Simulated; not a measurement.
Molecular dynamics of GaNH4O (part 1 of 5)

GaNH4O, computed with RKS r2SCAN-D4/def2-SVP.

It belongs to a series of runs on one base structure; here: dynamics from the last frame of an earlier run. Figures and captions count atoms from 1; the log counts them from 0 in places.

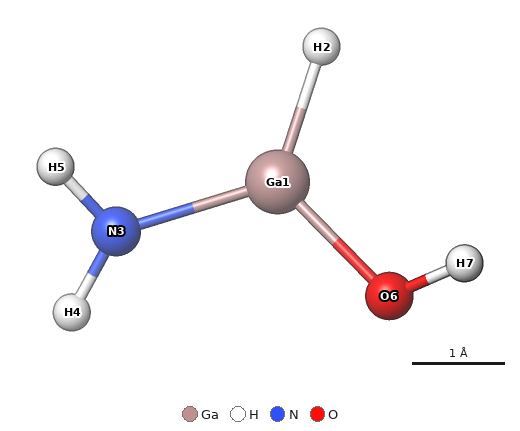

Figure 1. The structure as given in the input (ball-and-stick view, seen on its broad side; atoms are numbered from 1 in the order of the input). Sticks mark near contacts.

## Input file
```yaml
crystal:
  periodic: [false, false, false]
  atoms:
    - { symbol: Ga, position_ang: [0.062504, -0.046322, -0.011075] }
    - { symbol: H, position_ang: [-0.227198, 0.606142, 1.371895] }
    - { symbol: "N", position_ang: [1.651813, 0.107121, -0.944485] }
    - { symbol: H, position_ang: [2.076312, -0.414838, -1.72255] }
    - { symbol: H, position_ang: [2.295035, 0.772013, -0.599435] }
    - { symbol: O, position_ang: [-1.330153, -0.676228, -0.922353] }
    - { symbol: H, position_ang: [-2.203946, -0.298638, -0.622712] }
basis:
  gaussian: { orbitals: def2-SVP }
hamiltonian:
  xc: r2scan
  dispersion: d4
md:
  timestep: 0.5
  n_steps: 150
  ensemble: nvt_langevin
  temperature: 500.0
  initial_velocities: maxwell_boltzmann
  seed: 960263
  friction: 0.05
```

Launched with:
```bash
dft run input.yaml --threads 2 --pin off --max-ram 3072MiB --backend cpu --events-out ev --progress --plain --runs-dir out
```

## Output
```
Engine: dft, aarch64-unknown-linux-gnu
Functional definition: r2SCAN
  parameter k0 = 0.174
  parameter k1 = 0.065
  parameter a1 = 4.9479
  exchange = r2scan_x(k0 = k0, k1 = k1, a1 = a1)
  correlation = r2scan_c
902 factors; their error is unknown
mean field evaluation 1: about -55957.1552 eV, gradient 8.2e1 eV
mean field evaluation 2: about -55902.8418 eV, gradient 1.6e2 eV
mean field evaluation 4: about -55969.4954 eV, gradient 4.1e0 eV
mean field evaluation 8: about -55969.5550 eV, gradient 2.5e-1 eV
mean field evaluation 16: about -55969.5162 eV, gradient 3.2e-5 eV
mean field -55969.51619247 eV, -2056.8417825725 hartree, gradient 3.2e-5 eV, S^2 0.000000; 0 other end points of the search recorded, 0 dependent functions left out
the calculation of the forces begins
reference -55969.51620342 eV, -2056.8417829751 hartree; 25, 25 occupied and 55, 55 virtual orbitals, 902 factors
md step     0: t =     0.00 fs  T =   428.6 K  F+E_penalty+E_count = -55969.53921953 eV  E_kin = 0.387780 eV  (26 SCF iters)
these checks for a lower state are left out or cut short: starts, cluster_reference, orbital_swaps, neighbouring_geometries, increment
902 factors; their error is unknown
mean field -55969.51522346 eV, -2056.8417469621 hartree, gradient 1.2e-5 eV, S^2 0.000000; 0 other end points of the search recorded, 0 dependent functions left out
the calculation of the forces begins
reference -55969.51523441 eV, -2056.8417473646 hartree; 25, 25 occupied and 55, 55 virtual orbitals, 902 factors
md step     1: t =     0.50 fs  T =   378.5 K  F+E_penalty+E_count = -55969.53821510 eV  E_kin = 0.342501 eV  (30 SCF iters)
[... from here on the SCF iterations and repeated set-up lines of each step are left out, up to the last step ...]
md step     2: t =     1.00 fs  T =   353.9 K  F+E_penalty+E_count = -55969.54132415 eV  E_kin = 0.320242 eV  (30 SCF iters)
md step     3: t =     1.50 fs  T =   324.7 K  F+E_penalty+E_count = -55969.53896184 eV  E_kin = 0.293834 eV  (30 SCF iters)
md step     4: t =     2.00 fs  T =   281.4 K  F+E_penalty+E_count = -55969.52061465 eV  E_kin = 0.254613 eV  (30 SCF iters)
md step     5: t =     2.50 fs  T =   252.4 K  F+E_penalty+E_count = -55969.48749128 eV  E_kin = 0.228383 eV  (30 SCF iters)
md step     6: t =     3.00 fs  T =   190.1 K  F+E_penalty+E_count = -55969.45238199 eV  E_kin = 0.172022 eV  (30 SCF iters)
md step     7: t =     3.50 fs  T =   180.5 K  F+E_penalty+E_count = -55969.43666350 eV  E_kin = 0.163338 eV  (30 SCF iters)
md step     8: t =     4.00 fs  T =   228.3 K  F+E_penalty+E_count = -55969.44941401 eV  E_kin = 0.206575 eV  (29 SCF iters)
md step     9: t =     4.50 fs  T =   247.5 K  F+E_penalty+E_count = -55969.47832233 eV  E_kin = 0.223935 eV  (29 SCF iters)
md step    10: t =     5.00 fs  T =   235.3 K  F+E_penalty+E_count = -55969.50787809 eV  E_kin = 0.212927 eV  (28 SCF iters)
md step    11: t =     5.50 fs  T =   241.8 K  F+E_penalty+E_count = -55969.52658134 eV  E_kin = 0.218766 eV  (29 SCF iters)
md step    12: t =     6.00 fs  T =   234.0 K  F+E_penalty+E_count = -55969.53226701 eV  E_kin = 0.211764 eV  (29 SCF iters)
md step    13: t =     6.50 fs  T =   222.8 K  F+E_penalty+E_count = -55969.52480134 eV  E_kin = 0.201608 eV  (29 SCF iters)
md step    14: t =     7.00 fs  T =   230.0 K  F+E_penalty+E_count = -55969.50791705 eV  E_kin = 0.208106 eV  (29 SCF iters)
md step    15: t =     7.50 fs  T =   282.1 K  F+E_penalty+E_count = -55969.48641130 eV  E_kin = 0.255242 eV  (29 SCF iters)
md step    16: t =     8.00 fs  T =   225.8 K  F+E_penalty+E_count = -55969.47448010 eV  E_kin = 0.204319 eV  (29 SCF iters)
md step    17: t =     8.50 fs  T =   179.9 K  F+E_penalty+E_count = -55969.47759136 eV  E_kin = 0.162736 eV  (27 SCF iters)
md step    18: t =     9.00 fs  T =   173.6 K  F+E_penalty+E_count = -55969.48508358 eV  E_kin = 0.157115 eV  (29 SCF iters)
md step    19: t =     9.50 fs  T =   216.7 K  F+E_penalty+E_count = -55969.49422465 eV  E_kin = 0.196057 eV  (29 SCF iters)
md step    20: t =    10.00 fs  T =   255.1 K  F+E_penalty+E_count = -55969.50672132 eV  E_kin = 0.230819 eV  (29 SCF iters)
md step    21: t =    10.50 fs  T =   299.6 K  F+E_penalty+E_count = -55969.51699265 eV  E_kin = 0.271056 eV  (29 SCF iters)
md step    22: t =    11.00 fs  T =   274.8 K  F+E_penalty+E_count = -55969.51617715 eV  E_kin = 0.248657 eV  (29 SCF iters)
md step    23: t =    11.50 fs  T =   249.6 K  F+E_penalty+E_count = -55969.50509579 eV  E_kin = 0.225820 eV  (29 SCF iters)
md step    24: t =    12.00 fs  T =   221.4 K  F+E_penalty+E_count = -55969.49184326 eV  E_kin = 0.200355 eV  (30 SCF iters)
md step    25: t =    12.50 fs  T =   216.4 K  F+E_penalty+E_count = -55969.48691056 eV  E_kin = 0.195835 eV  (30 SCF iters)
md step    26: t =    13.00 fs  T =   211.5 K  F+E_penalty+E_count = -55969.49321296 eV  E_kin = 0.191329 eV  (30 SCF iters)
md step    27: t =    13.50 fs  T =   314.5 K  F+E_penalty+E_count = -55969.50047590 eV  E_kin = 0.284578 eV  (30 SCF iters)
md step    28: t =    14.00 fs  T =   306.1 K  F+E_penalty+E_count = -55969.50482698 eV  E_kin = 0.276991 eV  (30 SCF iters)
md step    29: t =    14.50 fs  T =   318.1 K  F+E_penalty+E_count = -55969.50710722 eV  E_kin = 0.287778 eV  (30 SCF iters)
md step    30: t =    15.00 fs  T =   302.1 K  F+E_penalty+E_count = -55969.50409132 eV  E_kin = 0.273307 eV  (30 SCF iters)
md step    31: t =    15.50 fs  T =   290.6 K  F+E_penalty+E_count = -55969.49111905 eV  E_kin = 0.262939 eV  (29 SCF iters)
md step    32: t =    16.00 fs  T =   292.2 K  F+E_penalty+E_count = -55969.47254161 eV  E_kin = 0.264371 eV  (29 SCF iters)
md step    33: t =    16.50 fs  T =   230.0 K  F+E_penalty+E_count = -55969.46108298 eV  E_kin = 0.208141 eV  (29 SCF iters)
md step    34: t =    17.00 fs  T =   272.7 K  F+E_penalty+E_count = -55969.46131640 eV  E_kin = 0.246779 eV  (29 SCF iters)
md step    35: t =    17.50 fs  T =   272.8 K  F+E_penalty+E_count = -55969.47520644 eV  E_kin = 0.246842 eV  (30 SCF iters)
md step    36: t =    18.00 fs  T =   370.5 K  F+E_penalty+E_count = -55969.51000882 eV  E_kin = 0.335275 eV  (27 SCF iters)
md step    37: t =    18.50 fs  T =   477.4 K  F+E_penalty+E_count = -55969.54959041 eV  E_kin = 0.431972 eV  (30 SCF iters)
md step    38: t =    19.00 fs  T =   460.5 K  F+E_penalty+E_count = -55969.56778496 eV  E_kin = 0.416685 eV  (30 SCF iters)
md step    39: t =    19.50 fs  T =   469.0 K  F+E_penalty+E_count = -55969.55750503 eV  E_kin = 0.424322 eV  (30 SCF iters)
md step    40: t =    20.00 fs  T =   399.8 K  F+E_penalty+E_count = -55969.52806900 eV  E_kin = 0.361713 eV  (30 SCF iters)
md step    41: t =    20.50 fs  T =   353.2 K  F+E_penalty+E_count = -55969.51331944 eV  E_kin = 0.319552 eV  (30 SCF iters)
md step    42: t =    21.00 fs  T =   452.3 K  F+E_penalty+E_count = -55969.52785351 eV  E_kin = 0.409273 eV  (31 SCF iters)
md step    43: t =    21.50 fs  T =   503.8 K  F+E_penalty+E_count = -55969.55106246 eV  E_kin = 0.455843 eV  (30 SCF iters)
md step    44: t =    22.00 fs  T =   483.0 K  F+E_penalty+E_count = -55969.55983378 eV  E_kin = 0.436988 eV  (30 SCF iters)
md step    45: t =    22.50 fs  T =   427.8 K  F+E_penalty+E_count = -55969.54842982 eV  E_kin = 0.387097 eV  (30 SCF iters)
md step    46: t =    23.00 fs  T =   380.5 K  F+E_penalty+E_count = -55969.52214498 eV  E_kin = 0.344240 eV  (30 SCF iters)
md step    47: t =    23.50 fs  T =   358.3 K  F+E_penalty+E_count = -55969.48836015 eV  E_kin = 0.324180 eV  (29 SCF iters)
md step    48: t =    24.00 fs  T =   375.2 K  F+E_penalty+E_count = -55969.45201013 eV  E_kin = 0.339457 eV  (30 SCF iters)
md step    49: t =    24.50 fs  T =   316.0 K  F+E_penalty+E_count = -55969.42062453 eV  E_kin = 0.285914 eV  (31 SCF iters)
md step    50: t =    25.00 fs  T =   297.5 K  F+E_penalty+E_count = -55969.40185419 eV  E_kin = 0.269162 eV  (30 SCF iters)
md step    51: t =    25.50 fs  T =   362.6 K  F+E_penalty+E_count = -55969.39855473 eV  E_kin = 0.328065 eV  (30 SCF iters)
md step    52: t =    26.00 fs  T =   422.1 K  F+E_penalty+E_count = -55969.41299229 eV  E_kin = 0.381913 eV  (29 SCF iters)
md step    53: t =    26.50 fs  T =   428.5 K  F+E_penalty+E_count = -55969.44628374 eV  E_kin = 0.387711 eV  (30 SCF iters)
md step    54: t =    27.00 fs  T =   508.2 K  F+E_penalty+E_count = -55969.48816511 eV  E_kin = 0.459788 eV  (29 SCF iters)
md step    55: t =    27.50 fs  T =   626.6 K  F+E_penalty+E_count = -55969.51349863 eV  E_kin = 0.566937 eV  (27 SCF iters)
md step    56: t =    28.00 fs  T =   568.2 K  F+E_penalty+E_count = -55969.50888621 eV  E_kin = 0.514119 eV  (30 SCF iters)
md step    57: t =    28.50 fs  T =   465.8 K  F+E_penalty+E_count = -55969.48350907 eV  E_kin = 0.421503 eV  (30 SCF iters)
md step    58: t =    29.00 fs  T =   366.7 K  F+E_penalty+E_count = -55969.44865394 eV  E_kin = 0.331803 eV  (30 SCF iters)
md step    59: t =    29.50 fs  T =   314.5 K  F+E_penalty+E_count = -55969.42887298 eV  E_kin = 0.284602 eV  (30 SCF iters)
md step    60: t =    30.00 fs  T =   371.4 K  F+E_penalty+E_count = -55969.44607239 eV  E_kin = 0.336080 eV  (30 SCF iters)
md step    61: t =    30.50 fs  T =   435.4 K  F+E_penalty+E_count = -55969.49275384 eV  E_kin = 0.393992 eV  (29 SCF iters)
md step    62: t =    31.00 fs  T =   494.7 K  F+E_penalty+E_count = -55969.53216718 eV  E_kin = 0.447658 eV  (30 SCF iters)
md step    63: t =    31.50 fs  T =   496.5 K  F+E_penalty+E_count = -55969.53867930 eV  E_kin = 0.449212 eV  (30 SCF iters)
md step    64: t =    32.00 fs  T =   496.9 K  F+E_penalty+E_count = -55969.51333882 eV  E_kin = 0.449622 eV  (29 SCF iters)
md step    65: t =    32.50 fs  T =   485.7 K  F+E_penalty+E_count = -55969.47198691 eV  E_kin = 0.439475 eV  (29 SCF iters)
md step    66: t =    33.00 fs  T =   434.5 K  F+E_penalty+E_count = -55969.42788959 eV  E_kin = 0.393171 eV  (28 SCF iters)
md step    67: t =    33.50 fs  T =   436.0 K  F+E_penalty+E_count = -55969.38339837 eV  E_kin = 0.394539 eV  (30 SCF iters)
md step    68: t =    34.00 fs  T =   475.7 K  F+E_penalty+E_count = -55969.34916774 eV  E_kin = 0.430458 eV  (30 SCF iters)
md step    69: t =    34.50 fs  T =   479.9 K  F+E_penalty+E_count = -55969.34020556 eV  E_kin = 0.434261 eV  (28 SCF iters)
md step    70: t =    35.00 fs  T =   476.1 K  F+E_penalty+E_count = -55969.35299522 eV  E_kin = 0.430809 eV  (28 SCF iters)
md step    71: t =    35.50 fs  T =   528.9 K  F+E_penalty+E_count = -55969.38482563 eV  E_kin = 0.478563 eV  (28 SCF iters)
md step    72: t =    36.00 fs  T =   557.4 K  F+E_penalty+E_count = -55969.42963217 eV  E_kin = 0.504349 eV  (28 SCF iters)
md step    73: t =    36.50 fs  T =   606.7 K  F+E_penalty+E_count = -55969.47499442 eV  E_kin = 0.548939 eV  (30 SCF iters)
md step    74: t =    37.00 fs  T =   738.3 K  F+E_penalty+E_count = -55969.51241344 eV  E_kin = 0.668048 eV  (27 SCF iters)
md step    75: t =    37.50 fs  T =   796.4 K  F+E_penalty+E_count = -55969.53283637 eV  E_kin = 0.720566 eV  (30 SCF iters, 3 dispersion substeps)
md step    76: t =    38.00 fs  T =   723.3 K  F+E_penalty+E_count = -55969.53196168 eV  E_kin = 0.654425 eV  (30 SCF iters, 3 dispersion substeps)
md step    77: t =    38.50 fs  T =   704.6 K  F+E_penalty+E_count = -55969.51466065 eV  E_kin = 0.637538 eV  (30 SCF iters, 3 dispersion substeps)
md step    78: t =    39.00 fs  T =   625.8 K  F+E_penalty+E_count = -55969.48870183 eV  E_kin = 0.566270 eV  (30 SCF iters, 3 dispersion substeps)
md step    79: t =    39.50 fs  T =   591.0 K  F+E_penalty+E_count = -55969.45918486 eV  E_kin = 0.534759 eV  (28 SCF iters, 3 dispersion substeps)
md step    80: t =    40.00 fs  T =   510.5 K  F+E_penalty+E_count = -55969.42766168 eV  E_kin = 0.461884 eV  (29 SCF iters, 3 dispersion substeps)
md step    81: t =    40.50 fs  T =   518.1 K  F+E_penalty+E_count = -55969.39389173 eV  E_kin = 0.468774 eV  (30 SCF iters, 3 dispersion substeps)
md step    82: t =    41.00 fs  T =   455.1 K  F+E_penalty+E_count = -55969.36071610 eV  E_kin = 0.411797 eV  (30 SCF iters, 3 dispersion substeps)
md step    83: t =    41.50 fs  T =   446.1 K  F+E_penalty+E_count = -55969.33063182 eV  E_kin = 0.403645 eV  (30 SCF iters, 3 dispersion substeps)
md step    84: t =    42.00 fs  T =   401.6 K  F+E_penalty+E_count = -55969.30340744 eV  E_kin = 0.363349 eV  (30 SCF iters, 3 dispersion substeps)
md step    85: t =    42.50 fs  T =   334.6 K  F+E_penalty+E_count = -55969.28248659 eV  E_kin = 0.302728 eV  (30 SCF iters, 3 dispersion substeps)
md step    86: t =    43.00 fs  T =   313.1 K  F+E_penalty+E_count = -55969.26774279 eV  E_kin = 0.283340 eV  (30 SCF iters, 3 dispersion substeps)
md step    87: t =    43.50 fs  T =   330.2 K  F+E_penalty+E_count = -55969.25758613 eV  E_kin = 0.298803 eV  (30 SCF iters, 3 dispersion substeps)
md step    88: t =    44.00 fs  T =   307.9 K  F+E_penalty+E_count = -55969.25638368 eV  E_kin = 0.278569 eV  (30 SCF iters, 3 dispersion substeps)
md step    89: t =    44.50 fs  T =   357.1 K  F+E_penalty+E_count = -55969.26872977 eV  E_kin = 0.323093 eV  (29 SCF iters, 3 dispersion substeps)
md step    90: t =    45.00 fs  T =   422.6 K  F+E_penalty+E_count = -55969.29161889 eV  E_kin = 0.382415 eV  (29 SCF iters, 3 dispersion substeps)
md step    91: t =    45.50 fs  T =   413.1 K  F+E_penalty+E_count = -55969.32045937 eV  E_kin = 0.373769 eV  (29 SCF iters, 3 dispersion substeps)
md step    92: t =    46.00 fs  T =   509.1 K  F+E_penalty+E_count = -55969.36216577 eV  E_kin = 0.460653 eV  (29 SCF iters, 3 dispersion substeps)
md step    93: t =    46.50 fs  T =   580.1 K  F+E_penalty+E_count = -55969.40874553 eV  E_kin = 0.524926 eV  (27 SCF iters, 3 dispersion substeps)
md step    94: t =    47.00 fs  T =   695.0 K  F+E_penalty+E_count = -55969.45332141 eV  E_kin = 0.628845 eV  (29 SCF iters, 3 dispersion substeps)
md step    95: t =    47.50 fs  T =   630.6 K  F+E_penalty+E_count = -55969.48281885 eV  E_kin = 0.570545 eV  (29 SCF iters, 3 dispersion substeps)
md step    96: t =    48.00 fs  T =   714.9 K  F+E_penalty+E_count = -55969.49176588 eV  E_kin = 0.646885 eV  (29 SCF iters, 3 dispersion substeps)
md step    97: t =    48.50 fs  T =   682.7 K  F+E_penalty+E_count = -55969.48752528 eV  E_kin = 0.617696 eV  (30 SCF iters, 3 dispersion substeps)
md step    98: t =    49.00 fs  T =   665.8 K  F+E_penalty+E_count = -55969.47046590 eV  E_kin = 0.602432 eV  (30 SCF iters, 3 dispersion substeps)
md step    99: t =    49.50 fs  T =   578.8 K  F+E_penalty+E_count = -55969.44895507 eV  E_kin = 0.523668 eV  (30 SCF iters, 3 dispersion substeps)
md step   100: t =    50.00 fs  T =   518.9 K  F+E_penalty+E_count = -55969.43515763 eV  E_kin = 0.469556 eV  (30 SCF iters, 3 dispersion substeps)
md step   101: t =    50.50 fs  T =   487.5 K  F+E_penalty+E_count = -55969.42900902 eV  E_kin = 0.441112 eV  (30 SCF iters, 3 dispersion substeps)
md step   102: t =    51.00 fs  T =   510.9 K  F+E_penalty+E_count = -55969.41919443 eV  E_kin = 0.462282 eV  (30 SCF iters, 3 dispersion substeps)
md step   103: t =    51.50 fs  T =   509.0 K  F+E_penalty+E_count = -55969.39459798 eV  E_kin = 0.460511 eV  (30 SCF iters, 3 dispersion substeps)
md step   104: t =    52.00 fs  T =   440.3 K  F+E_penalty+E_count = -55969.36309668 eV  E_kin = 0.398379 eV  (30 SCF iters, 3 dispersion substeps)
md step   105: t =    52.50 fs  T =   471.5 K  F+E_penalty+E_count = -55969.33633271 eV  E_kin = 0.426634 eV  (29 SCF iters, 3 dispersion substeps)
md step   106: t =    53.00 fs  T =   458.5 K  F+E_penalty+E_count = -55969.32252535 eV  E_kin = 0.414870 eV  (29 SCF iters, 3 dispersion substeps)
md step   107: t =    53.50 fs  T =   518.9 K  F+E_penalty+E_count = -55969.32631885 eV  E_kin = 0.469547 eV  (29 SCF iters, 3 dispersion substeps)
md step   108: t =    54.00 fs  T =   516.4 K  F+E_penalty+E_count = -55969.33924719 eV  E_kin = 0.467245 eV  (29 SCF iters, 3 dispersion substeps)
md step   109: t =    54.50 fs  T =   599.1 K  F+E_penalty+E_count = -55969.36448246 eV  E_kin = 0.542110 eV  (30 SCF iters, 3 dispersion substeps)
md step   110: t =    55.00 fs  T =   688.0 K  F+E_penalty+E_count = -55969.39996062 eV  E_kin = 0.622492 eV  (30 SCF iters, 3 dispersion substeps)
md step   111: t =    55.50 fs  T =   663.6 K  F+E_penalty+E_count = -55969.42868068 eV  E_kin = 0.600411 eV  (30 SCF iters, 3 dispersion substeps)
md step   112: t =    56.00 fs  T =   618.1 K  F+E_penalty+E_count = -55969.44113399 eV  E_kin = 0.559256 eV  (27 SCF iters, 3 dispersion substeps)
md step   113: t =    56.50 fs  T =   627.8 K  F+E_penalty+E_count = -55969.44408050 eV  E_kin = 0.568032 eV  (29 SCF iters, 3 dispersion substeps)
md step   114: t =    57.00 fs  T =   647.9 K  F+E_penalty+E_count = -55969.43881418 eV  E_kin = 0.586205 eV  (29 SCF iters, 3 dispersion substeps)
md step   115: t =    57.50 fs  T =   643.9 K  F+E_penalty+E_count = -55969.42479027 eV  E_kin = 0.582614 eV  (29 SCF iters, 3 dispersion substeps)
md step   116: t =    58.00 fs  T =   613.8 K  F+E_penalty+E_count = -55969.40619818 eV  E_kin = 0.555383 eV  (30 SCF iters, 3 dispersion substeps)
md step   117: t =    58.50 fs  T =   605.3 K  F+E_penalty+E_count = -55969.38141341 eV  E_kin = 0.547725 eV  (30 SCF iters, 3 dispersion substeps)
md step   118: t =    59.00 fs  T =   598.6 K  F+E_penalty+E_count = -55969.34782024 eV  E_kin = 0.541666 eV  (30 SCF iters, 3 dispersion substeps)
md step   119: t =    59.50 fs  T =   609.6 K  F+E_penalty+E_count = -55969.30832661 eV  E_kin = 0.551589 eV  (29 SCF iters, 3 dispersion substeps)
md step   120: t =    60.00 fs  T =   487.8 K  F+E_penalty+E_count = -55969.27045566 eV  E_kin = 0.441356 eV  (30 SCF iters, 3 dispersion substeps)
md step   121: t =    60.50 fs  T =   540.4 K  F+E_penalty+E_count = -55969.24138976 eV  E_kin = 0.488942 eV  (30 SCF iters, 3 dispersion substeps)
md step   122: t =    61.00 fs  T =   462.9 K  F+E_penalty+E_count = -55969.22743916 eV  E_kin = 0.418820 eV  (30 SCF iters, 3 dispersion substeps)
md step   123: t =    61.50 fs  T =   404.7 K  F+E_penalty+E_count = -55969.23190661 eV  E_kin = 0.366222 eV  (30 SCF iters, 3 dispersion substeps)
md step   124: t =    62.00 fs  T =   482.6 K  F+E_penalty+E_count = -55969.24660639 eV  E_kin = 0.436706 eV  (30 SCF iters, 3 dispersion substeps)
md step   125: t =    62.50 fs  T =   580.3 K  F+E_penalty+E_count = -55969.26602829 eV  E_kin = 0.525073 eV  (30 SCF iters, 3 dispersion substeps)
md step   126: t =    63.00 fs  T =   615.4 K  F+E_penalty+E_count = -55969.28412047 eV  E_kin = 0.556798 eV  (29 SCF iters, 3 dispersion substeps)
md step   127: t =    63.50 fs  T =   670.2 K  F+E_penalty+E_count = -55969.30077958 eV  E_kin = 0.606394 eV  (29 SCF iters, 3 dispersion substeps)
md step   128: t =    64.00 fs  T =   739.1 K  F+E_penalty+E_count = -55969.31840947 eV  E_kin = 0.668714 eV  (29 SCF iters, 3 dispersion substeps)
md step   129: t =    64.50 fs  T =   757.5 K  F+E_penalty+E_count = -55969.33993275 eV  E_kin = 0.685390 eV  (29 SCF iters, 3 dispersion substeps)
md step   130: t =    65.00 fs  T =   870.9 K  F+E_penalty+E_count = -55969.37476312 eV  E_kin = 0.787984 eV  (28 SCF iters, 3 dispersion substeps)
md step   131: t =    65.50 fs  T =   897.4 K  F+E_penalty+E_count = -55969.42189202 eV  E_kin = 0.811945 eV  (27 SCF iters, 3 dispersion substeps)
md step   132: t =    66.00 fs  T =  1027.8 K  F+E_penalty+E_count = -55969.47004654 eV  E_kin = 0.929936 eV  (29 SCF iters, 3 dispersion substeps)
md step   133: t =    66.50 fs  T =   954.9 K  F+E_penalty+E_count = -55969.50439910 eV  E_kin = 0.864026 eV  (29 SCF iters, 3 dispersion substeps)
md step   134: t =    67.00 fs  T =   971.1 K  F+E_penalty+E_count = -55969.52115965 eV  E_kin = 0.878708 eV  (29 SCF iters, 3 dispersion substeps)
md step   135: t =    67.50 fs  T =   912.7 K  F+E_penalty+E_count = -55969.52286204 eV  E_kin = 0.825860 eV  (29 SCF iters, 3 dispersion substeps)
md step   136: t =    68.00 fs  T =   906.4 K  F+E_penalty+E_count = -55969.51444270 eV  E_kin = 0.820154 eV  (28 SCF iters, 3 dispersion substeps)
md step   137: t =    68.50 fs  T =   759.7 K  F+E_penalty+E_count = -55969.50550963 eV  E_kin = 0.687416 eV  (28 SCF iters, 3 dispersion substeps)
md step   138: t =    69.00 fs  T =   749.3 K  F+E_penalty+E_count = -55969.50612226 eV  E_kin = 0.678009 eV  (28 SCF iters, 3 dispersion substeps)
md step   139: t =    69.50 fs  T =   749.9 K  F+E_penalty+E_count = -55969.52539026 eV  E_kin = 0.678557 eV  (30 SCF iters, 3 dispersion substeps)
md step   140: t =    70.00 fs  T =   857.1 K  F+E_penalty+E_count = -55969.55898047 eV  E_kin = 0.775515 eV  (29 SCF iters, 3 dispersion substeps)
```

Timing: the r2SCAN-D4/def2-SVP dynamics run behind this (7 atoms in its input) took 5 min of wall time on 2 threads of Arm Neoverse V1, with a peak memory of 0.12 GiB. The host was shared, and the program was a development build.
